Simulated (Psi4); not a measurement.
## CH$_{5}$AlO$_{2}$ (charge +1): single-point calculation

- system: CH$_{5}$AlO$_{2}$, charge +1, multiplicity 2
- method: PBE0/def2-SVPD, UKS (Psi4 1.11)

The geometry was optimised with PBE0/def2-SVPD.

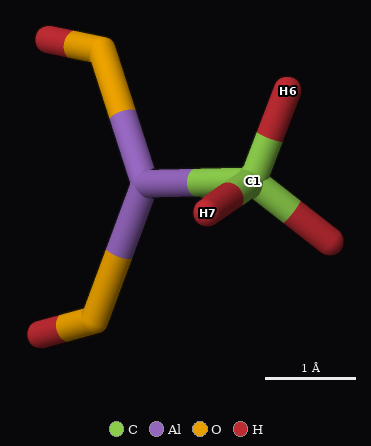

**Figure 1.** The structure (stick view, seen at a tilt; atoms are numbered from 1 in the order of the input). Sticks mark near contacts. Bond lengths as drawn: Al–C 1.93 Å, Al–O 1.72 Å, C–H 1.10 Å and H–O 0.96 Å.

Input (run.py):
```python
import psi4

psi4.set_memory('1600 MB')
psi4.set_num_threads(1)
psi4.set_output_file('output.dat', False)

with open('ch5alo2.xyz') as f:
    atoms = ''.join(f.readlines()[2:])
geom = psi4.geometry('1 2\n' + atoms + 'symmetry c1')

psi4.set_options({
    'basis': 'def2-SVPD',
    'reference': 'uks',
})

e, wfn = psi4.energy("PBE0", return_wfn=True)
print(f'PBE0 energy: {e:.10f} Eh')
```

File ch5alo2.xyz:
```
9
CH5AlO2
C     -0.025178     1.113735    -1.038156
Al    -0.002135    -0.299645     0.282138
O      0.973276    -1.682312    -0.007395
O     -0.947982    -0.131645     1.705087
H     -0.239489     0.718629    -2.043229
H     -0.776410     1.881315    -0.802780
H      0.955668     1.611288    -1.100345
H      1.083577    -2.447488     0.554618
H     -1.018029    -0.748913     2.431657
```

Hardware: 1 thread of Intel Xeon @ 2.90GHz (Ice Lake), 32 GiB of memory available, shared host.

Run as:
```bash
python run.py
```

Output:
```
Psi4 1.11 release

   => Loading Basis Set <=

    Name: DEF2-SVPD
    Role: ORBITAL
    Keyword: BASIS

         ---------------------------------------------------------
                                   SCF
                              UKS Reference
                        1 Threads,   1525 MiB Core
         ---------------------------------------------------------

  ==> Geometry <==

    Molecular point group: c1
    Full point group: C1

    Geometry (in Angstrom), charge = 1, multiplicity = 2:

       Center              X                  Y                   Z               Mass
    ------------   -----------------  -----------------  -----------------  -----------------
         C           -0.025838335033     1.412527673098    -1.318926344149    12.000000000000
         AL          -0.002795335033    -0.000852326902     0.001367655851    26.981538530000
         O            0.972615664967    -1.383519326902    -0.288165344149    15.994914619570
         O           -0.948642335033     0.167147673098     1.424316655851    15.994914619570
         H           -0.240149335033     1.017421673098    -2.323999344149     1.007825032230
         H           -0.777070335033     2.180107673098    -1.083550344149     1.007825032230
         H            0.955007664967     1.910080673098    -1.381115344149     1.007825032230
         H            1.082916664967    -2.148695326902     0.273847655851     1.007825032230
         H           -1.018689335033    -0.450120326902     2.150886655851     1.007825032230

  Running in c1 symmetry.

  Rotational constants: A =      0.20856  B =      0.18444  C =      0.09970 [cm^-1]
  Rotational constants: A =   6252.53215  B =   5529.31537  C =   2988.81567 [MHz]
  Nuclear repulsion =  157.081869632950884

  Charge       = 1
  Multiplicity = 2
  Electrons    = 39
  Nalpha       = 20
  Nbeta        = 19

  ==> Algorithm <==

  SCF Algorithm Type is DF.
  DIIS enabled.
  MOM disabled.
  Fractional occupation disabled.
  Guess Type is SAD.
  Energy threshold   = 1.00e-06
  Density threshold  = 1.00e-06
  Integral threshold = 1.00e-12

  ==> Primary Basis <==

  Basis Set: DEF2-SVPD
    Blend: DEF2-SVPD
    Number of shells: 56
    Number of basis functions: 130
    Number of Cartesian functions: 138
    Spherical Harmonics?: true
    Max angular momentum: 2

  ==> DFT Potential <==

   => LibXC <=

    Version 7.1.2

   => Composite Functional: PBE0 <=

    PBE0 Hyb-GGA Exchange-Correlation Functional

    Deriv               =              1
    GGA                 =           TRUE
    Meta                =          FALSE

    Exchange Hybrid     =           TRUE
    MP2 Hybrid          =          FALSE

   => Exchange Functionals <=

    0.7500   Perdew, Burke & Ernzerhof

   => Exact (HF) Exchange <=

    0.2500               HF

   => Correlation Functionals <=

    1.0000   Perdew, Burke & Ernzerhof

   => LibXC Density Thresholds  <==

    XC_HYB_GGA_XC_PBEH:  1.00E-15

   => Molecular Quadrature <=

    Radial Scheme          =       TREUTLER
    Pruning Scheme         =           NONE
    Nuclear Scheme         =       TREUTLER

    Blocking Scheme        =         OCTREE
    BS radius alpha        =              1
    Pruning alpha          =              1
    Radial Points          =             75
    Spherical Points       =            302
    Total Points           =         195931
    Total Blocks           =           1534
    Max Points             =            256
    Max Functions          =            129
    Weights Tolerance      =       1.00E-15

   => Loading Basis Set <=

    Name: (DEF2-SVPD AUX)
    Role: JKFIT
    Keyword: DF_BASIS_SCF

  ==> Integral Setup <==

  DFHelper Memory: AOs need 0.061 GiB; user supplied 0.516 GiB.
  SCF_SUBTYPE=INCORE selected. In-core MEM_DF algorithm will be used.
  Using in-core AOs.

  ==> MemDFJK: Density-Fitted J/K Matrices <==

    J tasked:                   Yes
    K tasked:                   Yes
    wK tasked:                   No
    Memory [MiB]:               528
    Algorithm:                 Core
    Schwarz Cutoff:           1E-12
    Mask sparsity (%):       0.8284
    Fitting Condition:        1E-10

   => Auxiliary Basis Set <=

  Basis Set: (DEF2-SVPD AUX)
    Blend: DEF2-UNIVERSAL-JKFIT
    Number of shells: 143
    Number of basis functions: 447
    Number of Cartesian functions: 530
    Spherical Harmonics?: true
    Max angular momentum: 4

  Cached 100.0% of DFT collocation blocks in 0.602 [GiB].

  Minimum eigenvalue in the overlap matrix is 1.8813178567E-04.
  Reciprocal condition number of the overlap matrix is 2.2020662166E-05.
    Using symmetric orthogonalization.

  ==> Pre-Iterations <==

  SCF Guess: Superposition of Atomic Densities via on-the-fly atomic UHF (no occupation information).

   -------------------------
    Irrep   Nso     Nmo
   -------------------------
     A        130     130
   -------------------------
    Total     130     130
   -------------------------

  ==> Iterations <==

                           Total Energy        Delta E     RMS |[F,P]|

   @DF-UKS iter SAD:  -432.60886002794007   -4.32609e+02   0.00000e+00
   @DF-UKS iter   1:  -432.76009846067467   -1.51238e-01   7.86752e-03 ADIIS/DIIS
   @DF-UKS iter   2:  -431.45098657931567    1.30911e+00   1.49159e-02 ADIIS/DIIS
   @DF-UKS iter   3:  -433.12080547820761   -1.66982e+00   2.27289e-03 ADIIS/DIIS
   @DF-UKS iter   4:  -433.05649723561373    6.43082e-02   3.42150e-03 ADIIS/DIIS
   @DF-UKS iter   5:  -433.15763018111357   -1.01133e-01   1.26344e-03 ADIIS/DIIS
   @DF-UKS iter   6:  -433.17251468140734   -1.48845e-02   5.92421e-04 ADIIS/DIIS
   @DF-UKS iter   7:  -433.17919921848551   -6.68454e-03   2.09084e-04 ADIIS/DIIS
   @DF-UKS iter   8:  -433.17848240557646    7.16813e-04   5.30801e-04 ADIIS/DIIS
   @DF-UKS iter   9:  -433.17895980705129   -4.77401e-04   4.92370e-04 ADIIS/DIIS
   @DF-UKS iter  10:  -433.17933224948780   -3.72442e-04   4.61484e-04 ADIIS/DIIS
   @DF-UKS iter  11:  -433.18115900290110   -1.82675e-03   2.30112e-04 ADIIS/DIIS
   @DF-UKS iter  12:  -433.18165600630812   -4.97003e-04   8.70300e-05 DIIS
   @DF-UKS iter  13:  -433.18172978953100   -7.37832e-05   2.21150e-05 DIIS
   @DF-UKS iter  14:  -433.18173312584992   -3.33632e-06   1.21216e-05 DIIS
   @DF-UKS iter  15:  -433.18173468096194   -1.55511e-06   3.80431e-06 DIIS
   @DF-UKS iter  16:  -433.18173491067466   -2.29713e-07   1.24304e-06 DIIS
   @DF-UKS iter  17:  -433.18173500968896   -9.90143e-08   8.03407e-07 DIIS
  Energy and wave function converged.

  ==> Post-Iterations <==

   Electrons on quadrature grid:
      Nalpha   =   19.9999854574 ; deviation = -1.454e-05
      Nbeta    =   18.9999885740 ; deviation = -1.143e-05
      Ntotal   =   38.9999740313 ; deviation = -2.597e-05

   @Spin Contamination Metric:   9.296798978E-03
   @S^2 Expected:                7.500000000E-01
   @S^2 Observed:                7.592967990E-01
   @S   Expected:                5.000000000E-01
   @S   Observed:                5.000000000E-01

    Orbital Energies [Eh]
    ---------------------

    Alpha Occupied:

       1A    -56.430339     2A    -19.465706     3A    -19.441379
       4A    -10.476696     5A     -4.453002     6A     -2.988745
       7A     -2.985665     8A     -2.983939     9A     -1.243561
      10A     -1.216323    11A     -0.948845    12A     -0.771821
      13A     -0.743951    14A     -0.646133    15A     -0.645319
      16A     -0.633841    17A     -0.603749    18A     -0.588284
      19A     -0.587244    20A     -0.562305

    Alpha Virtual:

      21A     -0.209767    22A     -0.196977    23A     -0.131773
      24A     -0.127938    25A     -0.104521    26A     -0.075150
      27A     -0.071307    28A     -0.058354    29A     -0.055398
      30A     -0.050961    31A     -0.040881    32A     -0.037538
      33A     -0.022376    34A     -0.002590    35A      0.005600
      36A      0.011140    37A      0.018563    38A      0.033888
      39A      0.061535    40A      0.087009    41A      0.087806
      42A      0.095546    43A      0.114180    44A      0.125230
      45A      0.127386    46A      0.139383    47A      0.147674
      48A      0.155193    49A      0.159019    50A      0.168369
      51A      0.191250    52A      0.200891    53A      0.209472
      54A      0.211979    55A      0.215424    56A      0.221786
      57A      0.232052    58A      0.235342    59A      0.249828
      60A      0.259495    61A      0.273959    62A      0.279341
      63A      0.285156    64A      0.300169    65A      0.321359
      66A      0.345403    67A      0.351895    68A      0.387491
      69A      0.420510    70A      0.423288    71A      0.436759
      72A      0.440972    73A      0.468213    74A      0.477092
      75A      0.514579    76A      0.524771    77A      0.532423
      78A      0.577188    79A      0.614703    80A      0.617608
      81A      0.684100    82A      0.689935    83A      0.705651
      84A      0.719353    85A      0.755883    86A      0.774596
      87A      0.790882    88A      0.854362    89A      0.902658
      90A      0.930248    91A      0.942458    92A      0.999079
      93A      1.006293    94A      1.040508    95A      1.141518
      96A      1.283685    97A      1.335539    98A      1.417544
      99A      1.465889   100A      1.492194   101A      1.538842
     102A      1.602801   103A      1.622204   104A      1.647938
     105A      1.651231   106A      1.688014   107A      1.706582
     108A      1.759142   109A      1.780972   110A      1.793083
     111A      1.835770   112A      1.905115   113A      2.117064
     114A      2.136667   115A      2.151730   116A      2.272082
     117A      2.298937   118A      2.549533   119A      2.596321
     120A      2.628927   121A      2.668727   122A      2.699866
     123A      2.804887   124A      2.824463   125A      2.858036
     126A      2.865777   127A      2.944240   128A      3.031198
     129A      3.663752   130A      3.682024

    Beta Occupied:

       1A    -56.429700     2A    -19.456992     3A    -19.435271
       4A    -10.470407     5A     -4.452114     6A     -2.988387
       7A     -2.983955     8A     -2.982663     9A     -1.220421
      10A     -1.201318    11A     -0.924749    12A     -0.761188
      13A     -0.736700    14A     -0.639075    15A     -0.638441
      16A     -0.581262    17A     -0.579199    18A     -0.555470
      19A     -0.534733

    Beta Virtual:

      20A     -0.485027    21A     -0.201574    22A     -0.192196
      23A     -0.126912    24A     -0.125535    25A     -0.099402
      26A     -0.071822    27A     -0.067548    28A     -0.056710
      29A     -0.051936    30A     -0.050933    31A     -0.036592
      32A     -0.034896    33A     -0.017507    34A      0.002577
      35A      0.008268    36A      0.012522    37A      0.019899
      38A      0.035140    39A      0.065785    40A      0.087900
      41A      0.089026    42A      0.096036    43A      0.117131
      44A      0.128195    45A      0.130602    46A      0.139713
      47A      0.149550    48A      0.156580    49A      0.160133
      50A      0.170851    51A      0.193700    52A      0.201179
      53A      0.210922    54A      0.215635    55A      0.217478
      56A      0.223113    57A      0.235930    58A      0.238379
      59A      0.253389    60A      0.262546    61A      0.275392
      62A      0.282209    63A      0.285709    64A      0.303589
      65A      0.323185    66A      0.347450    67A      0.354139
      68A      0.390241    69A      0.424130    70A      0.425570
      71A      0.439277    72A      0.443134    73A      0.474412
      74A      0.485716    75A      0.519797    76A      0.528817
      77A      0.535753    78A      0.583163    79A      0.617799
      80A      0.620996    81A      0.688811    82A      0.693726
      83A      0.709903    84A      0.724493    85A      0.771363
      86A      0.784643    87A      0.797475    88A      0.857695
      89A      0.906337    90A      0.938830    91A      0.946694
      92A      1.003073    93A      1.010657    94A      1.044061
      95A      1.161513    96A      1.302969    97A      1.345019
      98A      1.425230    99A      1.467700   100A      1.498933
     101A      1.544557   102A      1.603515   103A      1.627727
     104A      1.649861   105A      1.656684   106A      1.691445
     107A      1.712496   108A      1.770670   109A      1.791584
     110A      1.803003   111A      1.845631   112A      1.910369
     113A      2.129758   114A      2.146225   115A      2.159037
     116A      2.282031   117A      2.307272   118A      2.557781
     119A      2.619509   120A      2.644815   121A      2.690579
     122A      2.719795   123A      2.809415   124A      2.830876
     125A      2.866268   126A      2.875633   127A      2.964098
     128A      3.045944   129A      3.671086   130A      3.690640

    Final Occupation by Irrep:
              A
    DOCC [    19 ]
    SOCC [     1 ]
    NA   [    20 ]
    NB   [    19 ]

  @DF-UKS Final Energy:  -433.18173500968896

   => Energetics <=

    Nuclear Repulsion Energy =            157.0818696329508839
    One-Electron Energy =                -901.6314894718498181
    Two-Electron Energy =                 343.5638102590241374
    DFT Exchange-Correlation Energy =     -32.1959254298141460
    Empirical Dispersion Energy =           0.0000000000000000
    VV10 Nonlocal Energy =                  0.0000000000000000
    Total Energy =                       -433.1817350096889641

  UHF NO Occupations:
  HONO-2 :   18  A 1.9987806
  HONO-1 :   19  A 1.9970823
  HONO-0 :   20  A 1.0000000
  LUNO+0 :   21  A 0.0029177
  LUNO+1 :   22  A 0.0012194
  LUNO+2 :   23  A 0.0002090
  LUNO+3 :   24  A 0.0000753

Computation Completed

Properties will be evaluated at   0.000000,   0.000000,   0.000000 [a0]

Properties computed using the SCF density matrix

 Multipole Moments:

 ------------------------------------------------------------------------------------
     Multipole            Electronic (a.u.)      Nuclear  (a.u.)        Total (a.u.)
 ------------------------------------------------------------------------------------

 L = 1.  Multiply by 2.5417464519 to convert [e a0] to [Debye]
 Dipole X            :         -0.1123666            0.0045969           -0.1077696
 Dipole Y            :         -2.1196485            2.3468640            0.2272155
 Dipole Z            :          2.1815813           -2.2119221           -0.0303408
 Magnitude           :                                                    0.2533017

 ------------------------------------------------------------------------------------

	total time  =         21 seconds =       0.35 minutes
```

Standard output:
```
PBE0 energy: -433.1817350097 Eh
```

Summary:

- outcome: converged
- total energy: −433.181735 hartree
- basis functions: 130
- ⟨S²⟩: 0.759
- wall time: 22 s
- peak memory: 0.89 GiB
